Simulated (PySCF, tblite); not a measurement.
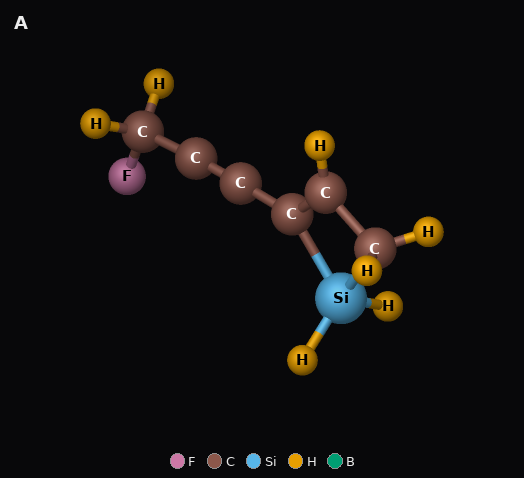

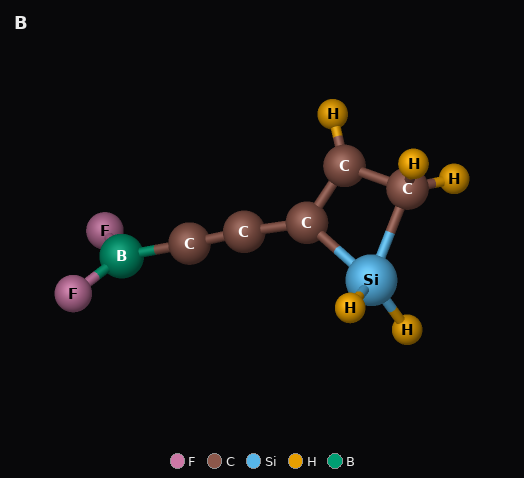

Two related species, optimised with GFN2-xTB; properties computed with PySCF 2.14.0. Both: charge 0, singlet.

**Identify both.**

A is C6H7FSi (FCC#CC1=CC[SiH2]1), B is C5H5BF2Si (FB(F)C#CC1=CC[SiH2]1).

Compare them. With CAM-B3LYP/def2-SVPD: dipole moment (D), HOMO–LUMO gap (eV), HOMO energy (Kohn–Sham orbital) (eV), lowest vertical singlet excitation (eV), mean static polarisability (bohr³). With PBE0/pcSseg-1: shielding of Si (ppm), Hirshfeld charge of Si (e), IAO charge of Si (e). With GFN2-xTB: mean Si–C length (Å), mean Si–H length (Å).

```
                               quantity      A      B
                      dipole moment (D)   2.33   4.32
                     HOMO–LUMO gap (eV)   8.23   7.80
   HOMO energy (Kohn–Sham orbital) (eV)  −8.07  −8.59
lowest vertical singlet excitation (eV)   5.24   4.41
     mean static polarisability (bohr³)  101.7  102.7
                  shielding of Si (ppm)  383.1  380.2
             Hirshfeld charge of Si (e)   0.36   0.37
                   IAO charge of Si (e)   0.77   0.77
                   mean Si–C length (Å)  1.918  1.921
                   mean Si–H length (Å)  1.460  1.460
```

Each is one conformer, and GFN2-xTB frequency runs at these geometries show minima.

The geometry is semi-empirical. Around B, Si such bond lengths and angles can be off by a tenth of an ångström or more and by several degrees, and values that hang on the shape move with them.

Wall times with 14 to 15 atoms in the input: PBE0/pcSseg-1 NMR shielding in PySCF (2 runs), 48 to 55 s each; TDDFT CAM-B3LYP/def2-SVPD in PySCF (2 runs), 91 s to 1.9 min each. They ran on one thread of Arm Neoverse N1. Each time covers all that its run computed. The hosts were shared, so the times are rough.
